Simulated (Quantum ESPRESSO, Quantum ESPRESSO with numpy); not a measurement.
## LuSb (invented, zincblende type): Seebeck coefficient, 600 K against p-type doping, fitted and tested on a withheld row

System: LuSb (invented, zincblende type), 1 Lu and 1 Sb in the cell, space group F-43m. Cell as run: a = 4.772, b = 4.772, c = 4.772 Å, angles 60.0, 60.0, 60.0°, 2 atoms. From the study “LuSb (invented, zincblende type): band edges, effective masses and transport”.

Method: DFT PBEsol, scalar-relativistic, plane waves, PseudoDojo stringent norm-conserving pseudopotentials (Quantum ESPRESSO 7.5). Settings shared by all rows: cutoff 100 Ry. Semilocal functionals usually give gaps that are too small, and light masses that are too light along with them. Spin–orbit coupling is left out, which can shift and split bands of the heavier elements. The structure was built on a prototype and is not known to exist; its stability against other structures was not tested.

Mean of the diagonal.

The table, with one value held back:

| p-type doping (cm⁻³) | Seebeck coefficient, 600 K (μV/K) |
| --- | --- |
| 1.000e17 | 1057.4 |
| 1.000e18 | 859.5 |
| 3.000e18 | 764.9 |
| 1.000e19 | ? |
| 3.000e19 | 566.6 |
| 1.000e20 | 463.1 |
| 3.000e20 | 369.3 |
| 1.000e21 | 268.6 |

Choose a law, fit it, and give the withheld Seebeck coefficient, 600 K (p-type doping = 1.000e19 cm⁻³).

**Law.** For a non-degenerate semiconductor the Seebeck coefficient moves by (k/e) ln 10 = 198 μV/K for each decade of carriers, a straight line in log10 n. Only rows with |S| over 200 μV/K (a picked bound, near the onset of degeneracy) and past any maximum of |S| are used. In symbols, S = c0 + c1 log10 n, with Seebeck coefficient, 600 K in μV/K.

**Fit.** Least squares on 7 rows: the means are 19.2044 for log10 n and 621.343 for the value; the sums about the means are Sxx = 12.39 and Sxy = -2447.46. So c1 = Sxy/Sxx = -197.534 and c0 = 621.343 − c1 × 19.2044 = 4414.88.

| p-type doping (cm⁻³) | log10 n | computed | fit | computed − fit |
| --- | --- | --- | --- | --- |
| 1.000e17 | 17 | 1057.4 | 1056.80 | 0.60 |
| 1.000e18 | 18 | 859.5 | 859.27 | 0.23 |
| 3.000e18 | 18.477 | 764.9 | 765.04 | -0.14 |
| 3.000e19 | 19.477 | 566.6 | 567.51 | -0.91 |
| 1.000e20 | 20 | 463.1 | 464.20 | -1.10 |
| 3.000e20 | 20.477 | 369.3 | 369.98 | -0.68 |
| 1.000e21 | 21 | 268.6 | 266.67 | 1.93 |

The slope is -198 μV/K a decade, 100 % of the non-degenerate 198.

**Prediction.** At p-type doping = 1.000e19 cm⁻³, log10 n = 19, so the law predicts 661.73 μV/K. The computed value is 661.1 μV/K, 0.63 below the prediction (0.1 % of it). The row lies between fitted rows, so this is an interpolation. The miss is smaller than the rms residual of the fit, 0.98.

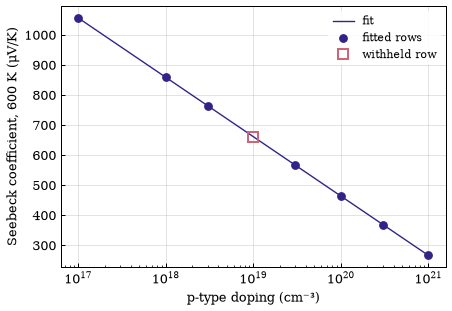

The rows, the fitted law and the withheld row.

Wall times in the study that this comes from, which may hold more runs than are used here (Quantum ESPRESSO's pw.x, PBEsol, LuSb, 2 atoms, cutoff 100 Ry), all on 4 MPI ranks of Arm Neoverse V1, shared host:

| run | k-mesh | dense mesh | runs | wall time |
| --- | --- | --- | --- | --- |
| SCF | 4×4×4 | – | 1 | 19 s |
| cell relaxation | 6×6×6 | – | 1 | 6 min |
| SCF | 6×6×6 | – | 1 | 26 s |
| states at fixed density | 18×18×18 | 18×18×18 | 1 | 2 min |
| bands at fixed density | – | – | 2 | 32 to 60 s each |

Each time is that of one step. Some steps read the files of earlier runs, which need not all be listed here.

[Hosts, paths, dates, database ids (printed as entryN), source tags and the programs' standing remarks are cut or masked in the printed files.]
